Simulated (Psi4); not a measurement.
# CsI (SMILES [I][Cs]): BP86/def2-QZVPPD (density fitting, core potential, sweep point 7)

What is the vertical singlet–triplet gap of CsI at BP86/def2-QZVPPD (density fitting, core potential, sweep point 7)? 

The results are computed with Psi4 1.11.

4 further runs of the same task are left out: 3 that didn't finish, 1 set aside as unsound or not needed.

## Step 1: Starting point

The species is CsI (2 atoms), meant as a singlet with charge 0. As SMILES, `[I][Cs]`. The bond length is the measured one.

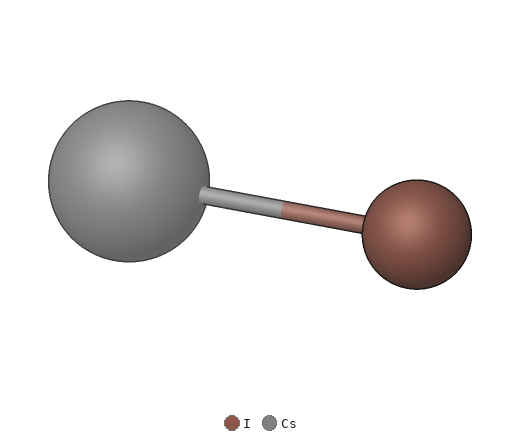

Viewed from a chosen angle; iodine brown, caesium grey.

## Step 2: A single-point energy at BP86/def2-QZVPPD (density fitting, core potential, sweep point 7)

Contents of input.dat:

```
memory 1.6 GB

molecule geom {
  0 1
  I      0.000000     0.000000     0.000000
  Cs     0.000000     0.000000     3.315192
  symmetry c1
}

set puream true
set scf_type df
set dft_radial_points 99
set dft_spherical_points 590

energy("bp86/def2-QZVPPD")
print_variables()
```

Run with:

```
$ psi4 input.dat output.dat -n 1
```

output.dat:

```text
[...]
    !!!  WARNING: ECP capability is in beta. Please check occupations closely.  !!!
[...]
  Running in c1 symmetry.
[...]
  Nuclear repulsion =   35.914925108636247
[...]
  Multiplicity = 1
[...]
  Nalpha       = 17
  Nbeta        = 17
[...]
    Number of basis functions: 153
[...]
   @DF-RKS iter   1:  -317.34269349160650   -1.73303e+00   8.57186e-03 DIIS/ADIIS
[...]
   @DF-RKS iter  10:  -318.13491414439568   -3.14775e-08   2.44705e-07 DIIS
[...]
    Orbital Energies [Eh]
    ---------------------
    Doubly Occupied:
       1A     -6.510311     2A     -4.570418     3A     -4.569845
       4A     -4.569845     5A     -1.708702     6A     -1.708375
       7A     -1.708375     8A     -1.707823     9A     -1.707822
      10A     -1.002681    11A     -0.542979    12A     -0.510425
      13A     -0.510425    14A     -0.496945    15A     -0.172701
      16A     -0.166089    17A     -0.166089
[...]
  @DF-RKS Final Energy:  -318.13491414439568
   => Energetics <=
    Nuclear Repulsion Energy =             35.9149251086362469
    One-Electron Energy =                -625.4822771376682340
    Two-Electron Energy =                 297.0930824737415037
    DFT Exchange-Correlation Energy =     -25.6606445891051642
    Empirical Dispersion Energy =           0.0000000000000000
    VV10 Nonlocal Energy =                  0.0000000000000000
    Total Energy =                       -318.1349141443956796
[...]
 Multipole Moments:
 ------------------------------------------------------------------------------------
     Multipole            Electronic (a.u.)      Nuclear  (a.u.)        Total (a.u.)
 ------------------------------------------------------------------------------------
 L = 1.  Multiply by 2.5417464519 to convert [e a0] to [Debye]
 Dipole X            :          0.0000000            0.0000000            0.0000000
 Dipole Y            :         -0.0000148            0.0000000           -0.0000148
 Dipole Z            :         56.9212752          -52.5783704            4.3429048
 Magnitude           :                                                    4.3429048
[...]
```

It took 8.1 s on 1 thread of Intel Xeon Platinum 8488C (Sapphire Rapids), shared host; peak memory 0.7 GiB.

## Step 3: The triplet

Contents of calc.inp:

```
memory 1.6 GB

molecule geom {
  0 3
  I      0.000000     0.000000     0.000000
  Cs     0.000000     0.000000     3.315192
  units angstrom
  symmetry c1
}

set {
  basis                def2-QZVPPD
  reference            uks
  puream               true
  scf_type             df
  dft_radial_points    99
  dft_spherical_points 590
  maxiter              150
}

result, w = energy('bp86', return_wfn=True)
print_variables()
```

Run with:

```
$ psi4 -n 1 calc.inp calc.out
```

calc.out:

```text
[...]
    !!!  WARNING: ECP capability is in beta. Please check occupations closely.  !!!
[...]
  Running in c1 symmetry.
[...]
  Nuclear repulsion =   35.914925108636247
[...]
  Multiplicity = 3
[...]
  Nalpha       = 18
  Nbeta        = 16
[...]
    Number of basis functions: 153
[...]
   @DF-UKS iter   1:  -316.32384998156277   -7.14183e-01   9.67337e-03 DIIS/ADIIS
[...]
   @DF-UKS iter  18:  -317.98964687306466   -1.37212e-07   9.97744e-07 DIIS
[...]
   @S^2 Observed:                2.002827406E+00
[...]
    Orbital Energies [Eh]
    ---------------------
    Alpha Occupied:
       1A     -6.667091     2A     -4.739480     3A     -4.720538
       4A     -4.720327     5A     -1.876032     6A     -1.870814
       7A     -1.870502     8A     -1.854933     9A     -1.854845
      10A     -0.989412    11A     -0.688908    12A     -0.499929
      13A     -0.495710    14A     -0.495310    15A     -0.327839
      16A     -0.289985    17A     -0.289402    18A     -0.081552
    Alpha Virtual:
      19A     -0.035582    20A     -0.033069    21A     -0.032284
      22A     -0.024520    23A     -0.024039    24A     -0.020638
      25A     -0.015384    26A     -0.011862    27A      0.003657
[...]
  @DF-UKS Final Energy:  -317.98964687306466
   => Energetics <=
    Nuclear Repulsion Energy =             35.9149251086362469
    One-Electron Energy =                -621.7726734330046838
    Two-Electron Energy =                 293.4051696810386147
    DFT Exchange-Correlation Energy =     -25.5370682297348104
    Empirical Dispersion Energy =           0.0000000000000000
    VV10 Nonlocal Energy =                  0.0000000000000000
    Total Energy =                       -317.9896468730646575
[...]
 Multipole Moments:
 ------------------------------------------------------------------------------------
     Multipole            Electronic (a.u.)      Nuclear  (a.u.)        Total (a.u.)
 ------------------------------------------------------------------------------------
 L = 1.  Multiply by 2.5417464519 to convert [e a0] to [Debye]
 Dipole X            :         -0.0039740            0.0000000           -0.0039740
 Dipole Y            :          0.0014313            0.0000000            0.0014313
 Dipole Z            :         52.0818699          -52.5783704           -0.4965006
 Magnitude           :                                                    0.4965186
[...]
```

Run time: 17 s. Hardware: 1 thread of Intel Xeon Platinum 8488C (Sapphire Rapids), shared host; peak memory 0.7 GiB.

## Step 4: What came out

At BP86/def2-QZVPPD (density fitting, core potential, sweep point 7):

| quantity | value |
| --- | --- |
| singlet: total energy | -318.13491 Eh |
| singlet: dipole moment | 11.04 D |
| singlet: HOMO energy | -4.52 eV |
| singlet: LUMO energy | -1.61 eV |
| singlet: HOMO–LUMO gap | 2.91 eV |
| triplet: total energy | -317.98965 Eh |
| triplet: dipole moment | 1.26 D |
| triplet: HOMO energy (highest over α and β) | -2.22 eV |
| triplet: ⟨S²⟩ | 2.003 |
| vertical energy of the triplet above the singlet | 3.953 eV |

At this shape the triplet lies 3.95 eV (91 kcal/mol) above the singlet.
